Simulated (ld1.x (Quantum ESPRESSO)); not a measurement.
**S: pseudopotential generation**

Sulfur (S, Z = 16), core [Ne], reference valence 3s2 3p4, valence charge 6. Level asked for: ultrasoft potential, LDA (PZ), non-relativistic, made with ld1.x (Quantum ESPRESSO) 7.5.

What the run reported:

- outcome: ended with an error
- hardware: 1 CPU thread, shared host

Diagnosis:

The generator stopped with the message “find_q: problem finding q”. In words: no Bessel wave vectors were found that match the logarithmic derivative at the chosen radius.

Input file:
```
 &input
   title='S', zed=16., rel=0, dft='PZ', iswitch=3,
   config='[Ne] 3s2 3p4 3d-2',
   nld=3, rlderiv=1.55, eminld=-3.0, emaxld=5.0, deld=0.02
 /
 &inputp
   pseudotype=3, tm=.true., lloc=-2, rcloc=1.05,
   nlcc=.true., rcore=0.75,
   which_augfun='PSQ', rmatch_augfun=1.00,
   file_pseudopw='S.UPF', file_wfcaegen='ae.wfc', file_wfcncgen='nc.wfc', file_beta='beta', file_chi='chi', file_wfcusgen='us.wfc'
 /
6
3S  1  0   2.00   0.00  1.25  1.30  0.0
3S  1  0   0.00  -0.65  1.25  1.30  0.0
3P  2  1   4.00   0.00  1.10  1.40  0.0
3P  2  1   0.00   1.25  1.10  1.40  0.0
3D  3  2  -2.00   0.15  1.25  1.35  0.0
3D  3  2  -2.00   2.15  1.25  1.35  0.0
 &test
   configts(1)='3s2 3p4'
 /
```

Command:
```bash
ld1.x < S.in > S.out
```

Log:
```
     Program LD1 v.7.5
     --------------------------- All-electron run ----------------------------

     S

     atomic number is 16.00
     dft =PZ   lsd =0 sic =0 latt =0  beta=0.20 tr2=1.0E-14
     Exchange-correlation= PZ
                           (   1   1   0   0   0   0   0)
     mesh =1151 r(mesh) =  99.72449 a.u. xmin = -7.00 dx = 0.01250
     1 Ry =  13.60569312 eV

     n l     nl                  e(Ry)          e(Ha)          e(eV)
     1 0     1S 1( 2.00)      -175.5813       -87.7907     -2388.9053
     2 0     2S 1( 2.00)       -15.3997        -7.6999      -209.5242
     2 1     2P 1( 6.00)       -11.5025        -5.7512      -156.4991
     3 0     3S 1( 2.00)        -1.2619        -0.6310       -17.1691
     3 1     3P 1( 4.00)        -0.5236        -0.2618        -7.1244

     final scf error:  9.7E-15 reached in  26 iterations

     Etot =    -793.418610 Ry,    -396.709305 Ha,  -10795.010119 eV

     Ekin =     791.753370 Ry,     395.876685 Ha,   10772.353382 eV
     Encl =   -1890.262035 Ry,    -945.131017 Ha,  -25718.325166 eV
     Eh   =     353.357456 Ry,     176.678728 Ha,    4807.673113 eV
     Exc  =     -48.267401 Ry,     -24.133701 Ha,    -656.711450 eV

     normalization and overlap integrals

     s(1S/1S) =  1.000000  <r> =   0.0976  <r2> =    0.0128  r(max) =   0.0641
     s(2S/2S) =  1.000000  <r> =   0.4831  <r2> =    0.2778  r(max) =   0.3926
     s(2P/2P) =  1.000000  <r> =   0.4441  <r2> =    0.2467  r(max) =   0.3254
     s(3S/3S) =  1.000000  <r> =   1.6999  <r2> =    3.3708  r(max) =   1.4048
     s(3P/3P) =  1.000000  <r> =   2.0724  <r2> =    5.1835  r(max) =   1.5919

     ------------------------ End of All-electron run ------------------------

     --------------------- Generating US pseudopotential ---------------------

      Generating local potential from pseudized AE potential:
      Matching radius rcloc =   1.0500
      Enforcing V''(0)=0 (lloc=-2)

      Local pseudo, rcloc= 1.054 Estimated cut-off energy=    27.31 Ry

      Computing core charge for nlcc:

       r > 0.75 : true rho core
       r < 0.75 : rho core = a sin(br)/r    a=  11.79  b=   3.50

      Integrated core pseudo-charge :   3.45
      Wfc-us  3S rcutus= 1.287  Estimated cut-off energy=    25.94 Ry
      Wfc-us  3S rcutus= 1.287  Estimated cut-off energy=    26.75 Ry
      Wfc-us  3P rcutus= 1.387  Estimated cut-off energy=    37.96 Ry
      Wfc-us  3P rcutus= 1.387  Estimated cut-off energy=    40.90 Ry
      Wfc-us  3D rcutus= 1.353  Estimated cut-off energy=    58.14 Ry
      Wfc-us  3D rcutus= 1.353  Estimated cut-off energy=    61.60 Ry

 %%%%%%%%%%%%%%%%%%%%%%%%%%%%%%%%%%%%%%%%%%%%%%%%%%%%%%%%%%%%%%%%%%%%%%%%%%%%%%
     Error in routine find_q (1):
     problem finding q
 %%%%%%%%%%%%%%%%%%%%%%%%%%%%%%%%%%%%%%%%%%%%%%%%%%%%%%%%%%%%%%%%%%%%%%%%%%%%%%

     stopping ...
```

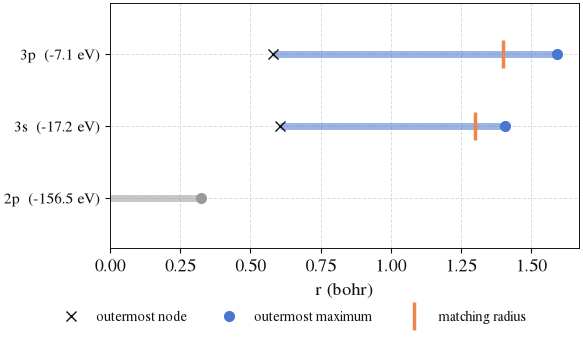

**Figure 1.** Outer shells of the all-electron reference atom: each bar runs from the outermost node (or the nucleus) to the outermost maximum of u(r); the tick is the radius chosen for the pseudo-wave. Shells without a tick have no pseudo-wave of their own. Levels, nodes and maxima are from ld1.x, non-relativistic.

- Radii against the shells: 3s: 1.30 bohr, between node and maximum; 3p: 1.40 bohr, between node and maximum.

The calculation behind this lasted 0.07 s of wall time on one thread (processor not recorded).
